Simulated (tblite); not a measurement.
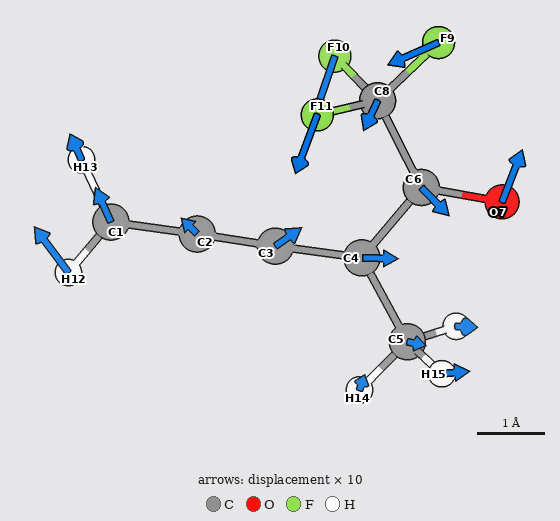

This is a relaxation of C7H5F3O. The starting structure is drawn; blue arrows show the displacements, magnified 10 times. The two geometries are superimposed by the best rigid fit.

A ball-and-stick model, seen at a tilt.

The calculation used GFN2-xTB geometry optimisation, gas phase in tblite. 

Describe the change and its energy.

Answer. An F atom moves most after the best rigid fit: 0.11 Å. By element the largest moves are F 0.11 Å, O 0.09 Å, H 0.09 Å, C 0.06 Å. Among the contacts that change: C–C 1.187 → 1.253 Å, C–C 1.497 → 1.454 Å, C–F 1.362 → 1.331 Å, C–O 1.230 → 1.207 Å. Among the angles between lasting bonds that change: C–C–O 118.9° → 125.7°, O–C–C 123.3° → 119.4°, C–C–C 117.8° → 114.8°. Over 46 geometry steps the energy falls by 0.364 eV.

Cost: the GFN2-xTB geometry optimisation behind this (16 atoms in its input) took 0.25 s of wall time on one thread of Arm Neoverse V2, with a peak memory of 0.18 GiB. The host was shared with other jobs, which can slow a run.
